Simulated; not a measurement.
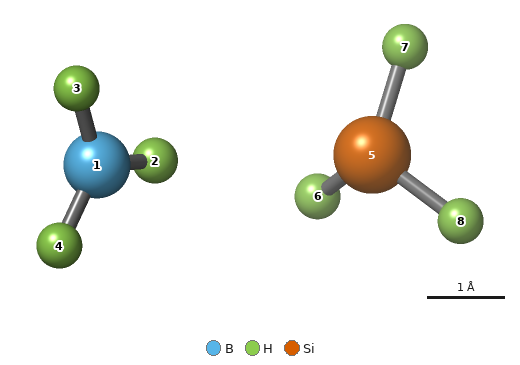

The starting structure (ball-and-stick view, seen at a tilt; atoms are numbered from 1 in the order of the input). Bond lengths as drawn: B–H 1.21 Å and H–Si 1.49 Å.

**Run report: BSiH$_{6}$, molecular dynamics (part 1 of 3)**

The run: molecular dynamics of BSiH$_{6}$, multiplicity 2. Method and program: UKS PBE0/def2-SVP.

It belongs to a series of runs on one base structure; here: dynamics from the highest image of the converged band. Figures and captions count atoms from 1; the log counts them from 0 in places.

## The input
```yaml
crystal:
  periodic: [false, false, false]
  atoms:
    - { symbol: B, position_ang: [-0.006855, -0.030317, -0.82885] }
    - { symbol: H, position_ang: [-0.005197, -0.171432, 0.36987] }
    - { symbol: H, position_ang: [1.037214, 0.041382, -1.429237] }
    - { symbol: H, position_ang: [-1.052516, 0.039691, -1.42667] }
    - { symbol: Si, position_ang: [0.019803, 0.060748, 4.120529] }
    - { symbol: H, position_ang: [-0.764807, -1.17202, 4.430765] }
    - { symbol: H, position_ang: [1.4243, -0.049899, 4.617269] }
    - { symbol: H, position_ang: [-0.651944, 1.281849, 4.658524] }
magnetization:
  spin_polarized: true
  initial_magnetization: 1
basis:
  gaussian: { orbitals: def2-SVP }
hamiltonian:
  xc: pbe0
md:
  timestep: 0.5
  n_steps: 200
  ensemble: nve
  temperature: 100.0
  initial_velocities: maxwell_boltzmann
  seed: 11563
```

Hardware: 1 thread of AMD EPYC (Zen 3), 32 GiB of memory available, shared host.

Command:
```bash
dft run input.yaml --threads 1 --pin off --max-ram 2048MiB --backend cpu --events-out ev --progress --plain --runs-dir out
```

## Log
```
Engine: dft, x86_64-unknown-linux-gnu
Functional definition: PBE0
  parameter a = 0.25
  parameter kappa = 0.804
  parameter beta = 0.06672455060314922
  exchange = (1 - a)*pbe_x(kappa = kappa, mu = beta*pi^2/3) + a*exact_x
  correlation = pbe_c(beta = beta)
667 factors; integrals over basis functions are off by at most 4.8e-4 eV
mean field evaluation 1: about -8640.0956 eV, gradient 8.5e0 eV
mean field evaluation 2: about -8640.6114 eV, gradient 4.3e0 eV
mean field evaluation 4: about -8640.7566 eV, gradient 9.1e-2 eV
mean field evaluation 8: about -8640.7646 eV, gradient 2.0e-3 eV
mean field -8640.76455898 eV, -317.5422406219 hartree, gradient 3.6e-5 eV, S^2 0.752430; 0 other end points of the search recorded, 0 dependent functions left out
the calculation of the forces begins
reference -8640.76458949 eV, -317.5422417431 hartree; 13, 12 occupied and 49, 50 virtual orbitals, 667 factors
md step     0: t =     0.00 fs  T =   100.0 K  F+E_penalty+E_count = -8640.76455898 eV  E_kin = 0.077556 eV  conserved = -8640.68700298 eV  (24 SCF iters)
these checks for a lower state are left out or cut short: starts, cluster_reference, orbital_swaps, neighbouring_geometries, increment
667 factors; integrals over basis functions are off by at most 4.7e-4 eV
mean field evaluation 16: about -8640.7624 eV, gradient 2.6e-1 eV
mean field -8640.76281805 eV, -317.5421766439 hartree, gradient 1.4e-5 eV, S^2 0.752457; 0 other end points of the search recorded, 0 dependent functions left out
the calculation of the forces begins
reference -8640.76284855 eV, -317.5421777647 hartree; 13, 12 occupied and 49, 50 virtual orbitals, 667 factors
md step     1: t =     0.50 fs  T =    97.8 K  F+E_penalty+E_count = -8640.76281805 eV  E_kin = 0.075831 eV  conserved = -8640.68698692 eV  (22 SCF iters)
[... from here on the SCF iterations and repeated set-up lines of each step are left out, up to the last step ...]
md step     2: t =     1.00 fs  T =    91.5 K  F+E_penalty+E_count = -8640.75788310 eV  E_kin = 0.070951 eV  conserved = -8640.68693195 eV  (22 SCF iters)
md step     3: t =     1.50 fs  T =    82.2 K  F+E_penalty+E_count = -8640.75063501 eV  E_kin = 0.063786 eV  conserved = -8640.68684865 eV  (23 SCF iters)
md step     4: t =     2.00 fs  T =    71.7 K  F+E_penalty+E_count = -8640.74239346 eV  E_kin = 0.055637 eV  conserved = -8640.68675634 eV  (23 SCF iters)
md step     5: t =     2.50 fs  T =    61.8 K  F+E_penalty+E_count = -8640.73461794 eV  E_kin = 0.047941 eV  conserved = -8640.68667671 eV  (23 SCF iters)
md step     6: t =     3.00 fs  T =    54.1 K  F+E_penalty+E_count = -8640.72855895 eV  E_kin = 0.041929 eV  conserved = -8640.68662979 eV  (21 SCF iters)
md step     7: t =     3.50 fs  T =    49.4 K  F+E_penalty+E_count = -8640.72495424 eV  E_kin = 0.038329 eV  conserved = -8640.68662554 eV  (22 SCF iters)
md step     8: t =     4.00 fs  T =    48.0 K  F+E_penalty+E_count = -8640.72387395 eV  E_kin = 0.037213 eV  conserved = -8640.68666141 eV  (21 SCF iters)
md step     9: t =     4.50 fs  T =    49.0 K  F+E_penalty+E_count = -8640.72475846 eV  E_kin = 0.038035 eV  conserved = -8640.68672378 eV  (23 SCF iters)
md step    10: t =     5.00 fs  T =    51.4 K  F+E_penalty+E_count = -8640.72662778 eV  E_kin = 0.039835 eV  conserved = -8640.68679323 eV  (23 SCF iters)
md step    11: t =     5.50 fs  T =    53.6 K  F+E_penalty+E_count = -8640.72838284 eV  E_kin = 0.041533 eV  conserved = -8640.68685034 eV  (23 SCF iters)
md step    12: t =     6.00 fs  T =    54.4 K  F+E_penalty+E_count = -8640.72910386 eV  E_kin = 0.042221 eV  conserved = -8640.68688270 eV  (23 SCF iters)
md step    13: t =     6.50 fs  T =    53.3 K  F+E_penalty+E_count = -8640.72825931 eV  E_kin = 0.041375 eV  conserved = -8640.68688461 eV  (23 SCF iters)
md step    14: t =     7.00 fs  T =    50.2 K  F+E_penalty+E_count = -8640.72579625 eV  E_kin = 0.038938 eV  conserved = -8640.68685843 eV  (23 SCF iters)
md step    15: t =     7.50 fs  T =    45.5 K  F+E_penalty+E_count = -8640.72210807 eV  E_kin = 0.035296 eV  conserved = -8640.68681212 eV  (23 SCF iters)
md step    16: t =     8.00 fs  T =    40.2 K  F+E_penalty+E_count = -8640.71791223 eV  E_kin = 0.031156 eV  conserved = -8640.68675664 eV  (23 SCF iters)
md step    17: t =     8.50 fs  T =    35.3 K  F+E_penalty+E_count = -8640.71407835 eV  E_kin = 0.027374 eV  conserved = -8640.68670390 eV  (22 SCF iters)
md step    18: t =     9.00 fs  T =    32.0 K  F+E_penalty+E_count = -8640.71144351 eV  E_kin = 0.024780 eV  conserved = -8640.68666315 eV  (22 SCF iters)
md step    19: t =     9.50 fs  T =    31.0 K  F+E_penalty+E_count = -8640.71065212 eV  E_kin = 0.024010 eV  conserved = -8640.68664228 eV  (22 SCF iters)
md step    20: t =    10.00 fs  T =    32.7 K  F+E_penalty+E_count = -8640.71203429 eV  E_kin = 0.025389 eV  conserved = -8640.68664519 eV  (22 SCF iters)
md step    21: t =    10.50 fs  T =    37.2 K  F+E_penalty+E_count = -8640.71554355 eV  E_kin = 0.028872 eV  conserved = -8640.68667179 eV  (25 SCF iters)
md step    22: t =    11.00 fs  T =    43.9 K  F+E_penalty+E_count = -8640.72075903 eV  E_kin = 0.034041 eV  conserved = -8640.68671788 eV  (22 SCF iters)
md step    23: t =    11.50 fs  T =    51.8 K  F+E_penalty+E_count = -8640.72695406 eV  E_kin = 0.040179 eV  conserved = -8640.68677546 eV  (22 SCF iters)
md step    24: t =    12.00 fs  T =    59.8 K  F+E_penalty+E_count = -8640.73322462 eV  E_kin = 0.046391 eV  conserved = -8640.68683381 eV  (23 SCF iters)
md step    25: t =    12.50 fs  T =    66.8 K  F+E_penalty+E_count = -8640.73866017 eV  E_kin = 0.051779 eV  conserved = -8640.68688127 eV  (23 SCF iters)
md step    26: t =    13.00 fs  T =    71.7 K  F+E_penalty+E_count = -8640.74252689 eV  E_kin = 0.055619 eV  conserved = -8640.68690786 eV  (23 SCF iters)
md step    27: t =    13.50 fs  T =    74.2 K  F+E_penalty+E_count = -8640.74442145 eV  E_kin = 0.057514 eV  conserved = -8640.68690777 eV  (23 SCF iters)
md step    28: t =    14.00 fs  T =    74.1 K  F+E_penalty+E_count = -8640.74435369 eV  E_kin = 0.057471 eV  conserved = -8640.68688314 eV  (23 SCF iters)
md step    29: t =    14.50 fs  T =    72.0 K  F+E_penalty+E_count = -8640.74272008 eV  E_kin = 0.055878 eV  conserved = -8640.68684191 eV  (23 SCF iters)
md step    30: t =    15.00 fs  T =    68.8 K  F+E_penalty+E_count = -8640.74017370 eV  E_kin = 0.053377 eV  conserved = -8640.68679707 eV  (23 SCF iters)
md step    31: t =    15.50 fs  T =    65.3 K  F+E_penalty+E_count = -8640.73742201 eV  E_kin = 0.050660 eV  conserved = -8640.68676178 eV  (23 SCF iters)
md step    32: t =    16.00 fs  T =    62.3 K  F+E_penalty+E_count = -8640.73502325 eV  E_kin = 0.048279 eV  conserved = -8640.68674461 eV  (22 SCF iters)
md step    33: t =    16.50 fs  T =    60.0 K  F+E_penalty+E_count = -8640.73325366 eV  E_kin = 0.046507 eV  conserved = -8640.68674667 eV  (22 SCF iters)
md step    34: t =    17.00 fs  T =    58.4 K  F+E_penalty+E_count = -8640.73208823 eV  E_kin = 0.045326 eV  conserved = -8640.68676209 eV  (23 SCF iters)
md step    35: t =    17.50 fs  T =    57.4 K  F+E_penalty+E_count = -8640.73128884 eV  E_kin = 0.044507 eV  conserved = -8640.68678192 eV  (23 SCF iters)
md step    36: t =    18.00 fs  T =    56.4 K  F+E_penalty+E_count = -8640.73054706 eV  E_kin = 0.043751 eV  conserved = -8640.68679644 eV  (23 SCF iters)
md step    37: t =    18.50 fs  T =    55.2 K  F+E_penalty+E_count = -8640.72962487 eV  E_kin = 0.042824 eV  conserved = -8640.68680084 eV  (23 SCF iters)
md step    38: t =    19.00 fs  T =    53.7 K  F+E_penalty+E_count = -8640.72843735 eV  E_kin = 0.041643 eV  conserved = -8640.68679442 eV  (23 SCF iters)
md step    39: t =    19.50 fs  T =    51.9 K  F+E_penalty+E_count = -8640.72706811 eV  E_kin = 0.040288 eV  conserved = -8640.68678004 eV  (23 SCF iters)
md step    40: t =    20.00 fs  T =    50.2 K  F+E_penalty+E_count = -8640.72572831 eV  E_kin = 0.038966 eV  conserved = -8640.68676233 eV  (23 SCF iters)
md step    41: t =    20.50 fs  T =    48.9 K  F+E_penalty+E_count = -8640.72468556 eV  E_kin = 0.037940 eV  conserved = -8640.68674544 eV  (23 SCF iters)
md step    42: t =    21.00 fs  T =    48.3 K  F+E_penalty+E_count = -8640.72419246 eV  E_kin = 0.037459 eV  conserved = -8640.68673380 eV  (23 SCF iters)
md step    43: t =    21.50 fs  T =    48.6 K  F+E_penalty+E_count = -8640.72442535 eV  E_kin = 0.037696 eV  conserved = -8640.68672931 eV  (25 SCF iters)
md step    44: t =    22.00 fs  T =    49.9 K  F+E_penalty+E_count = -8640.72544911 eV  E_kin = 0.038716 eV  conserved = -8640.68673270 eV  (23 SCF iters)
md step    45: t =    22.50 fs  T =    52.2 K  F+E_penalty+E_count = -8640.72720359 eV  E_kin = 0.040460 eV  conserved = -8640.68674350 eV  (23 SCF iters)
md step    46: t =    23.00 fs  T =    55.1 K  F+E_penalty+E_count = -8640.72951176 eV  E_kin = 0.042751 eV  conserved = -8640.68676053 eV  (22 SCF iters)
md step    47: t =    23.50 fs  T =    58.4 K  F+E_penalty+E_count = -8640.73210490 eV  E_kin = 0.045325 eV  conserved = -8640.68678035 eV  (23 SCF iters)
md step    48: t =    24.00 fs  T =    61.7 K  F+E_penalty+E_count = -8640.73466907 eV  E_kin = 0.047869 eV  conserved = -8640.68679966 eV  (23 SCF iters)
md step    49: t =    24.50 fs  T =    64.6 K  F+E_penalty+E_count = -8640.73690273 eV  E_kin = 0.050088 eV  conserved = -8640.68681426 eV  (23 SCF iters)
md step    50: t =    25.00 fs  T =    66.7 K  F+E_penalty+E_count = -8640.73858429 eV  E_kin = 0.051764 eV  conserved = -8640.68682011 eV  (23 SCF iters)
md step    51: t =    25.50 fs  T =    68.1 K  F+E_penalty+E_count = -8640.73963416 eV  E_kin = 0.052819 eV  conserved = -8640.68681469 eV  (23 SCF iters)
md step    52: t =    26.00 fs  T =    68.8 K  F+E_penalty+E_count = -8640.74015105 eV  E_kin = 0.053353 eV  conserved = -8640.68679849 eV  (23 SCF iters)
md step    53: t =    26.50 fs  T =    69.1 K  F+E_penalty+E_count = -8640.74039984 eV  E_kin = 0.053624 eV  conserved = -8640.68677603 eV  (23 SCF iters)
md step    54: t =    27.00 fs  T =    69.6 K  F+E_penalty+E_count = -8640.74073744 eV  E_kin = 0.053982 eV  conserved = -8640.68675550 eV  (23 SCF iters)
md step    55: t =    27.50 fs  T =    70.6 K  F+E_penalty+E_count = -8640.74148410 eV  E_kin = 0.054738 eV  conserved = -8640.68674646 eV  (23 SCF iters)
md step    56: t =    28.00 fs  T =    72.2 K  F+E_penalty+E_count = -8640.74277645 eV  E_kin = 0.056020 eV  conserved = -8640.68675611 eV  (23 SCF iters)
md step    57: t =    28.50 fs  T =    74.4 K  F+E_penalty+E_count = -8640.74445888 eV  E_kin = 0.057673 eV  conserved = -8640.68678569 eV  (23 SCF iters)
md step    58: t =    29.00 fs  T =    76.4 K  F+E_penalty+E_count = -8640.74606721 eV  E_kin = 0.059239 eV  conserved = -8640.68682840 eV  (23 SCF iters)
md step    59: t =    29.50 fs  T =    77.4 K  F+E_penalty+E_count = -8640.74693085 eV  E_kin = 0.060058 eV  conserved = -8640.68687259 eV  (23 SCF iters)
md step    60: t =    30.00 fs  T =    76.7 K  F+E_penalty+E_count = -8640.74636289 eV  E_kin = 0.059459 eV  conserved = -8640.68690354 eV  (23 SCF iters)
md step    61: t =    30.50 fs  T =    73.5 K  F+E_penalty+E_count = -8640.74388243 eV  E_kin = 0.056972 eV  conserved = -8640.68691015 eV  (23 SCF iters)
md step    62: t =    31.00 fs  T =    67.7 K  F+E_penalty+E_count = -8640.73938590 eV  E_kin = 0.052498 eV  conserved = -8640.68688825 eV  (23 SCF iters)
md step    63: t =    31.50 fs  T =    59.8 K  F+E_penalty+E_count = -8640.73321322 eV  E_kin = 0.046371 eV  conserved = -8640.68684207 eV  (23 SCF iters)
md step    64: t =    32.00 fs  T =    50.7 K  F+E_penalty+E_count = -8640.72608837 eV  E_kin = 0.039307 eV  conserved = -8640.68678111 eV  (23 SCF iters)
md step    65: t =    32.50 fs  T =    41.6 K  F+E_penalty+E_count = -8640.71896397 eV  E_kin = 0.032245 eV  conserved = -8640.68671900 eV  (25 SCF iters)
md step    66: t =    33.00 fs  T =    33.7 K  F+E_penalty+E_count = -8640.71281298 eV  E_kin = 0.026144 eV  conserved = -8640.68666852 eV  (23 SCF iters)
md step    67: t =    33.50 fs  T =    28.1 K  F+E_penalty+E_count = -8640.70843016 eV  E_kin = 0.021792 eV  conserved = -8640.68663865 eV  (22 SCF iters)
md step    68: t =    34.00 fs  T =    25.3 K  F+E_penalty+E_count = -8640.70628834 eV  E_kin = 0.019655 eV  conserved = -8640.68663340 eV  (23 SCF iters)
md step    69: t =    34.50 fs  T =    25.6 K  F+E_penalty+E_count = -8640.70647358 eV  E_kin = 0.019822 eV  conserved = -8640.68665146 eV  (23 SCF iters)
md step    70: t =    35.00 fs  T =    28.4 K  F+E_penalty+E_count = -8640.70870169 eV  E_kin = 0.022014 eV  conserved = -8640.68668764 eV  (23 SCF iters)
md step    71: t =    35.50 fs  T =    33.1 K  F+E_penalty+E_count = -8640.71239929 eV  E_kin = 0.025665 eV  conserved = -8640.68673424 eV  (22 SCF iters)
md step    72: t =    36.00 fs  T =    38.7 K  F+E_penalty+E_count = -8640.71682563 eV  E_kin = 0.030043 eV  conserved = -8640.68678222 eV  (22 SCF iters)
md step    73: t =    36.50 fs  T =    44.3 K  F+E_penalty+E_count = -8640.72121311 eV  E_kin = 0.034389 eV  conserved = -8640.68682397 eV  (23 SCF iters)
md step    74: t =    37.00 fs  T =    49.1 K  F+E_penalty+E_count = -8640.72490061 eV  E_kin = 0.038049 eV  conserved = -8640.68685187 eV  (23 SCF iters)
md step    75: t =    37.50 fs  T =    52.3 K  F+E_penalty+E_count = -8640.72745120 eV  E_kin = 0.040590 eV  conserved = -8640.68686076 eV  (23 SCF iters)
md step    76: t =    38.00 fs  T =    54.0 K  F+E_penalty+E_count = -8640.72873365 eV  E_kin = 0.041885 eV  conserved = -8640.68684894 eV  (23 SCF iters)
md step    77: t =    38.50 fs  T =    54.3 K  F+E_penalty+E_count = -8640.72895119 eV  E_kin = 0.042133 eV  conserved = -8640.68681772 eV  (23 SCF iters)
md step    78: t =    39.00 fs  T =    53.9 K  F+E_penalty+E_count = -8640.72860733 eV  E_kin = 0.041833 eV  conserved = -8640.68677425 eV  (23 SCF iters)
md step    79: t =    39.50 fs  T =    53.7 K  F+E_penalty+E_count = -8640.72839408 eV  E_kin = 0.041665 eV  conserved = -8640.68672939 eV  (23 SCF iters)
md step    80: t =    40.00 fs  T =    54.6 K  F+E_penalty+E_count = -8640.72901984 eV  E_kin = 0.042324 eV  conserved = -8640.68669578 eV  (22 SCF iters)
md step    81: t =    40.50 fs  T =    57.2 K  F+E_penalty+E_count = -8640.73101140 eV  E_kin = 0.044327 eV  conserved = -8640.68668425 eV  (22 SCF iters)
md step    82: t =    41.00 fs  T =    61.7 K  F+E_penalty+E_count = -8640.73454641 eV  E_kin = 0.047846 eV  conserved = -8640.68670007 eV  (22 SCF iters)
md step    83: t =    41.50 fs  T =    67.9 K  F+E_penalty+E_count = -8640.73937358 eV  E_kin = 0.052633 eV  conserved = -8640.68674069 eV  (22 SCF iters)
md step    84: t =    42.00 fs  T =    74.9 K  F+E_penalty+E_count = -8640.74485305 eV  E_kin = 0.058057 eV  conserved = -8640.68679637 eV  (22 SCF iters)
md step    85: t =    42.50 fs  T =    81.6 K  F+E_penalty+E_count = -8640.75010781 eV  E_kin = 0.063254 eV  conserved = -8640.68685340 eV  (23 SCF iters)
md step    86: t =    43.00 fs  T =    86.8 K  F+E_penalty+E_count = -8640.75423706 eV  E_kin = 0.067339 eV  conserved = -8640.68689850 eV  (23 SCF iters)
md step    87: t =    43.50 fs  T =    89.7 K  F+E_penalty+E_count = -8640.75652334 eV  E_kin = 0.069601 eV  conserved = -8640.68692223 eV  (23 SCF iters)
md step    88: t =    44.00 fs  T =    89.8 K  F+E_penalty+E_count = -8640.75657779 eV  E_kin = 0.069656 eV  conserved = -8640.68692225 eV  (25 SCF iters)
```

Timing: the PBE0/def2-SVP dynamics run behind this (8 atoms in its input) took 6.9 min of wall time on one thread of AMD EPYC 7R43 (Zen 3). The machine was shared with other jobs. The program was a development build.
